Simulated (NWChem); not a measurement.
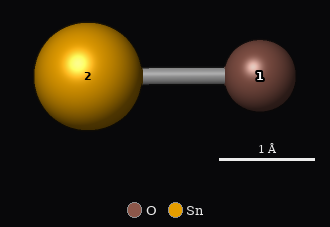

Fig. 1: The structure as given in the input (ball-and-stick view, seen on its broad side; atoms are numbered from 1 in the order of the input). Sticks mark near contacts.

Energy and gradient calculation of SnO (part 1 of 2)

The run: energy and gradient calculation of SnO (tin(ii) oxide), SMILES [O]=[Sn]. Method and program: MP2/def2-SVP, RHF, core potentials def2-SVP (NWChem 7.3.0).

The geometry comes from this level: PBE0-D4/def2-TZVP.

### The input
```
start work
title "tin(ii) oxide"
memory total 2200 mb

geometry noautosym nocenter noautoz
   O      0.000000     0.000000    -0.007080
   Sn     0.000000     0.000000     1.810660
end

basis spherical bse
   * library def2-SVP
end

ecp bse
   Sn library def2-SVP
end

scf
   thresh 1e-08
   maxiter 80
   print medium
end

mp2
   freeze core 5
   tight
end

task mp2 gradient
```

Hardware: 1 thread of AMD EPYC (Zen 5), 32 GiB of memory available, shared host.

Launch command:
```bash
nwchem work.nw > work.out
```

### Output
```
Northwest Computational Chemistry Package (NWChem) 7.3.0
             --------------------------------------------------------

           Job information
           ---------------

    nwchem branch   = 7.3.0
    use scalapack   = T
    input           = work.nw
    prefix          = work.
    data base       = ./work.db
    status          = startup
    nproc           =        1

           Memory information
           ------------------

    heap     =     72089600 doubles =      550.0 Mbytes
    stack    =     72089597 doubles =      550.0 Mbytes
    global   =    144179200 doubles =     1100.0 Mbytes (distinct from heap & stack)
    total    =    288358397 doubles =     2200.0 Mbytes
    verify   = yes
    hardfail = no

           Directory information
           ---------------------

  0 permanent = .
  0 scratch   = .

                                NWChem Input Module
                                -------------------

                                   tin(ii) oxide
                                   -------------

 Scaling coordinates for geometry "geometry" by  1.889725989
 (inverse scale =  0.529177249)

                             Geometry "geometry" -> ""
                             -------------------------

 Output coordinates in angstroms (scale by  1.889725989 to convert to a.u.)

  No.       Tag          Charge          X              Y              Z
 ---- ---------------- ---------- -------------- -------------- --------------
    1 O                    8.0000     0.00000000     0.00000000    -0.00708000
    2 Sn                  50.0000     0.00000000     0.00000000     1.81066000

      Atomic Mass
      -----------

      O                 15.994910
      Sn               117.901800

 Effective nuclear repulsion energy (a.u.)     116.4472914718

            Nuclear Dipole moment (a.u.)
            ----------------------------
        X                 Y               Z
 ---------------- ---------------- ----------------
     0.0000000000     0.0000000000   170.9755288441

            XYZ format geometry
            -------------------
     2
 geometry
 O                     0.00000000     0.00000000    -0.00708000
 Sn                    0.00000000     0.00000000     1.81066000

 ==============================================================================
                                internuclear distances
 ------------------------------------------------------------------------------
       center one      |      center two      | atomic units |  angstroms
 ------------------------------------------------------------------------------
    2 Sn               |   1 O                |     3.43503  |     1.81774
 ------------------------------------------------------------------------------
                         number of included internuclear distances:          1
 ==============================================================================

 Summary of "ao basis" -> "" (spherical)
 ------------------------------------------------------------------------------
       Tag                 Description            Shells   Functions and Types
 ---------------- ------------------------------  ------  ---------------------
 *                          def2-SVP                  on all atoms

                 ECP       "ecp basis" -> "" (cartesian)
                -----
  [basis functions not shown]

                      Basis "ao basis" -> "ao basis" (spherical)
                      -----
  [basis functions not shown]

 Summary of "ao basis" -> "ao basis" (spherical)
 ------------------------------------------------------------------------------
       Tag                 Description            Shells   Functions and Types
 ---------------- ------------------------------  ------  ---------------------
 O                          def2-SVP                 6       14   3s2p1d
 Sn                         def2-SVP                10       26   4s4p2d

                                 NWChem SCF Module
                                 -----------------

                                   tin(ii) oxide

  ao basis        = "ao basis"
  functions       =    40
  atoms           =     2
  closed shells   =    15
  open shells     =     0
  charge          =   0.00
  wavefunction    = RHF
  input vectors   = atomic
  output vectors  = ./work.movecs
  use symmetry    = F
  symmetry adapt  = F

 Summary of "ao basis" -> "ao basis" (spherical)
 ------------------------------------------------------------------------------
       Tag                 Description            Shells   Functions and Types
 ---------------- ------------------------------  ------  ---------------------
 O                          def2-SVP                 6       14   3s2p1d
 Sn                         def2-SVP                10       26   4s4p2d

 Forming initial guess at       0.0s

      Superposition of Atomic Density Guess
      -------------------------------------

 Sum of atomic energies:        -323.78689688

      Non-variational initial energy
      ------------------------------

 Total energy =    -287.855571
 1-e energy   =    -581.165645
 2-e energy   =     242.073266
 HOMO         =      -0.338043
 LUMO         =      -0.042751

 Starting SCF solution at       0.2s

 ----------------------------------------------
         Quadratically convergent ROHF

 Convergence threshold     :          1.000E-08
 Maximum no. of iterations :           80
 Final Fock-matrix accuracy:          1.000E-10
 ----------------------------------------------

              iter       energy          gnorm     gmax       time
             ----- ------------------- --------- --------- --------
                 1     -287.9047233874  1.70D+00  5.94D-01      0.3
                 2     -288.0727977930  4.17D-01  1.20D-01      0.5
                 3     -288.0950116466  3.71D-01  1.63D-01      0.8
                 4     -288.1028006554  1.16D-01  5.67D-02      0.9
                 5     -288.1035391904  1.00D-02  3.01D-03      1.3
                 6     -288.1035679948  8.07D-05  2.56D-05      2.2
                 7     -288.1035679956  5.00D-09  1.63D-09      3.4

       Final RHF  results
       ------------------

         Total SCF energy =   -288.103567995563
      One-electron energy =   -582.398133259453
      Two-electron energy =    243.057757016314
 Nuclear repulsion energy =     51.236808247575

        Time for solution =      3.2s

             Final eigenvalues
             -----------------

              1
    1  -20.4914
    2   -5.8825
    3   -4.0732
    4   -4.0732
    5   -4.0626
    6   -1.3568
    7   -1.3421
    8   -1.3421
    9   -1.3314
   10   -1.3314
   11   -1.1257
   12   -0.5518
   13   -0.3987
   14   -0.3987
   15   -0.3799
   16    0.0226
   17    0.0226
   18    0.1373
   19    0.2636
   20    0.3610
   21    0.3610
   22    0.4697
   23    0.4852
   24    0.4852
   25    0.5726

                       ROHF Final Molecular Orbital Analysis
                       -------------------------------------

 Vector    6  Occ=2.000000D+00  E=-1.356847D+00
              MO Center=  8.3D-17, -1.9D-16,  1.6D+00, r^2= 6.5D-01
   Bfn.  Coefficient  Atom+Function         Bfn.  Coefficient  Atom+Function
  ----- ------------  ---------------      ----- ------------  ---------------
    33      0.905584  2 Sn d  0               2      0.181535  1 O  s

 Vector    7  Occ=2.000000D+00  E=-1.342065D+00
              MO Center=  8.2D-17, -2.8D-16,  1.8D+00, r^2= 3.9D-01
   Bfn.  Coefficient  Atom+Function         Bfn.  Coefficient  Atom+Function
  ----- ------------  ---------------      ----- ------------  ---------------
    31      0.979175  2 Sn d -2

 Vector    8  Occ=2.000000D+00  E=-1.342065D+00
              MO Center=  9.4D-17, -1.4D-16,  1.8D+00, r^2= 3.9D-01
   Bfn.  Coefficient  Atom+Function         Bfn.  Coefficient  Atom+Function
  ----- ------------  ---------------      ----- ------------  ---------------
    35      0.979175  2 Sn d  2

 Vector    9  Occ=2.000000D+00  E=-1.331392D+00
              MO Center= -3.3D-17, -2.2D-16,  1.8D+00, r^2= 3.9D-01
   Bfn.  Coefficient  Atom+Function         Bfn.  Coefficient  Atom+Function
  ----- ------------  ---------------      ----- ------------  ---------------
    32      0.974375  2 Sn d -1

 Vector   10  Occ=2.000000D+00  E=-1.331392D+00
              MO Center= -9.3D-18,  7.7D-18,  1.8D+00, r^2= 3.9D-01
   Bfn.  Coefficient  Atom+Function         Bfn.  Coefficient  Atom+Function
  ----- ------------  ---------------      ----- ------------  ---------------
    34      0.974375  2 Sn d  1

 Vector   11  Occ=2.000000D+00  E=-1.125707D+00
              MO Center=  2.3D-16,  6.7D-18,  3.3D-01, r^2= 8.8D-01
   Bfn.  Coefficient  Atom+Function         Bfn.  Coefficient  Atom+Function
  ----- ------------  ---------------      ----- ------------  ---------------
     2      0.542834  1 O  s                  3      0.419433  1 O  s
    33     -0.364574  2 Sn d  0               1      0.274889  1 O  s

 Vector   12  Occ=2.000000D+00  E=-5.517847D-01
              MO Center= -2.7D-16, -1.6D-16,  1.1D+00, r^2= 2.3D+00
   Bfn.  Coefficient  Atom+Function         Bfn.  Coefficient  Atom+Function
  ----- ------------  ---------------      ----- ------------  ---------------
    17      0.698779  2 Sn s                  6      0.350610  1 O  pz
    15     -0.281352  2 Sn s                 16     -0.249725  2 Sn s
     9      0.242236  1 O  pz                18      0.207837  2 Sn s
     3     -0.185522  1 O  s                  2     -0.175859  1 O  s

 Vector   13  Occ=2.000000D+00  E=-3.986577D-01
              MO Center= -2.1D-16, -3.3D-17,  2.4D-01, r^2= 1.2D+00
   Bfn.  Coefficient  Atom+Function         Bfn.  Coefficient  Atom+Function
  ----- ------------  ---------------      ----- ------------  ---------------
     5      0.485003  1 O  py                 8      0.397425  1 O  py
     4      0.253881  1 O  px                 7      0.208037  1 O  px
    26      0.182460  2 Sn py
```

The NWChem run behind this (2 atoms in its input) took 7.8 s (wall time) on one thread of AMD EPYC 9R45 (Zen 5). The machine was shared, so the time is rough.
